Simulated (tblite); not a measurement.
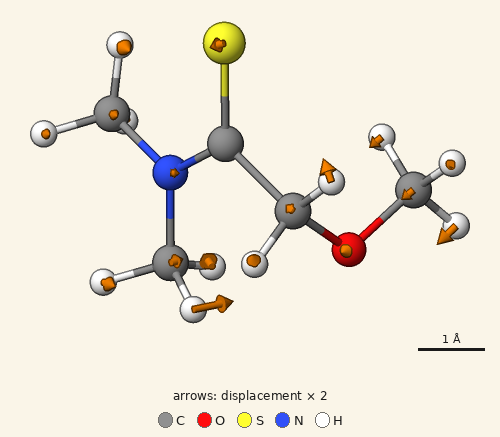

A relaxation of C$_{5}$H$_{11}$NOS. The starting structure is drawn; orange arrows show the displacements, magnified 2 times. The two geometries are superimposed by the best rigid fit.

A ball-and-stick model, seen at a tilt.

Theory: GFN2-xTB geometry optimisation, gas phase (tblite 0.8.0). 

### What happened in the run?

The energy falls by 0.303 eV in 70 geometry steps. The atom that moves furthest after the best rigid fit is an H atom (0.37 Å). By element the largest moves are H 0.37 Å, S 0.14 Å, C 0.13 Å, O 0.13 Å, N 0.07 Å. Among the contacts that change: C–N 1.403 → 1.335 Å, C–C 1.568 → 1.516 Å, C–S 1.684 → 1.650 Å, C–N 1.463 → 1.443 Å. Bond angles that change, for instance: N–C–H 113.7° → 109.4°, C–C–H 111.5° → 107.2°, C–C–H 107.0° → 109.6°. The run took 0.79 s on 1 thread of Arm Neoverse N1, on a shared host.
